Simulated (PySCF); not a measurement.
# C₂H₄CuNS (Cu(NCMe)(SH)): what the fields show

Input file:

```
{"job": {"kind": "uv", "xc": "B3LYP", "basis": "def2-SVPD", "ip": false, "nstates": 15}, "charge": 0, "multiplicity": 1}
Cu     0.143005     0.033549    -2.165466
N      0.134651     0.029952    -0.302854
C      0.135813     0.040857     0.852760
C      0.137536     0.056533     2.299521
H      1.044714     0.557705     2.666579
H      0.115205    -0.972124     2.687887
H     -0.744574     0.598413     2.670692
S      0.196494     0.073052    -4.307328
H     -1.030095    -0.487367    -4.427449
```

Run with:

```sh
OMP_NUM_THREADS=1 python probes_run.py task.json out
```

Geometry: PBE0-D3(BJ)/def2-SVP.

These are results of B3LYP/def2-SVPD, SCF density, gas phase in PySCF, not measurements.

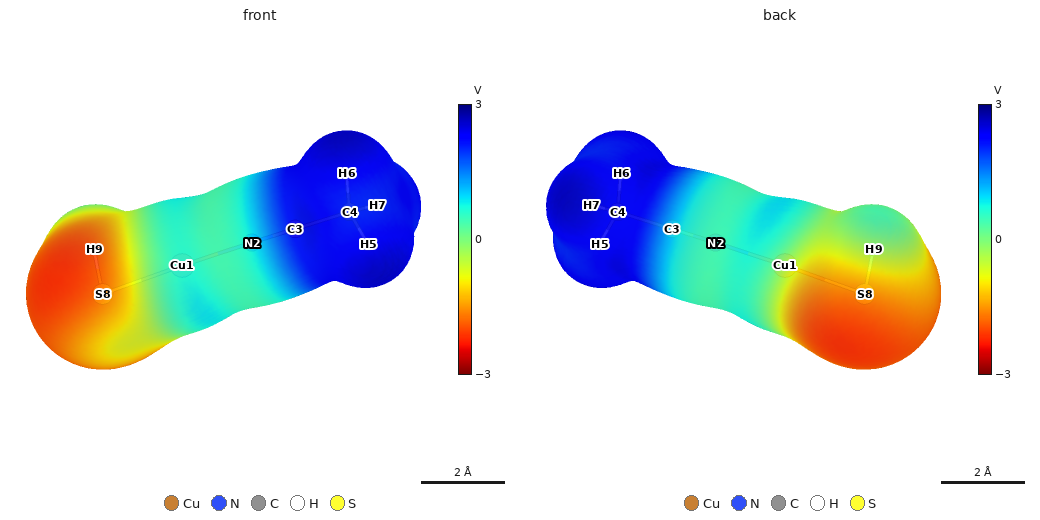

Figure 1. The electrostatic potential painted on the density surface at 0.004 e/bohr³, seen from the front and from behind; the colour scale runs from red (negative) to blue (positive).

Which sites attract a positive test charge, and which a negative one?

A positive charge is drawn to the negative regions and a negative charge to the positive ones. The most negative region (about −2.3 V, or −53 kcal/mol for a unit charge) lies over S8, the most positive (about +2.6 V, or +60 kcal/mol for a unit charge) over H5, H6 and H7.

How polar is the molecule by this calculation?

Its dipole moment is 10.70 D.

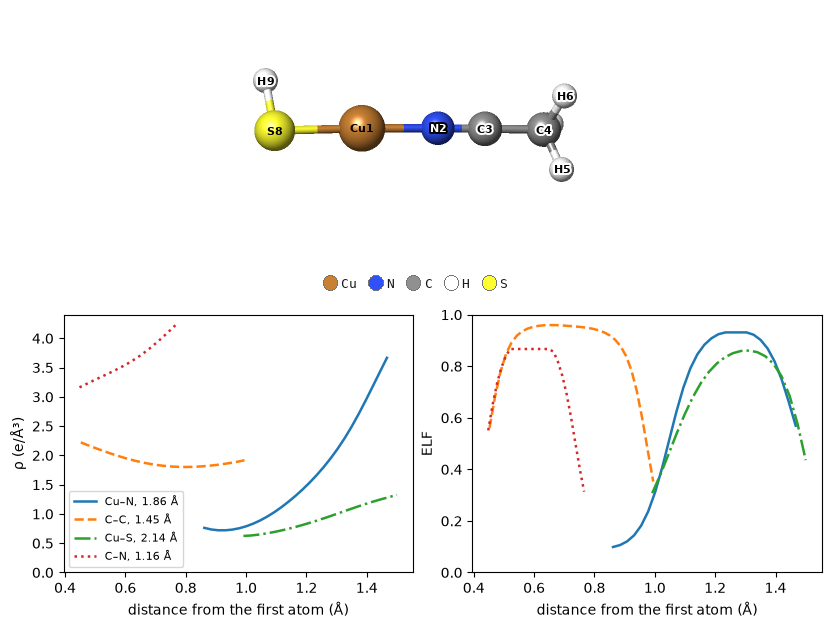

Figure 2. Electron density and ELF along straight lines between neighbouring atoms. The curves leave out the atomic cores. The structure is drawn too.

Compare the contacts.

Cu–N (1.86 Å): the density is about 0.72 e/Å³ at the midpoint; the ELF peaks at about 0.95 in the valence shell of N, 0.6 Å from its nucleus, and is about 0.15 at the midpoint.
C–C (1.45 Å): ρ at the midpoint is about 1.8 e/Å³; the ELF peaks at about 0.95 between the atoms; a covalent bond.
Cu–S (2.14 Å): ρ is about 0.67 e/Å³ halfway; the ELF peaks at about 0.85 in the valence shell of S, 0.8 Å from its nucleus, and is about 0.55 at the midpoint.
C–N (1.16 Å): ρ is about 3.5 e/Å³ halfway; the ELF peaks at about 0.85 between the atoms; a short, multiple covalent bond.

Time and hardware: the TDDFT B3LYP/def2-SVPD run behind this (9 atoms in its input) took 26 s (wall time) on one thread of Arm Neoverse V1, with a peak memory of 0.66 GiB. The host was shared with other jobs.
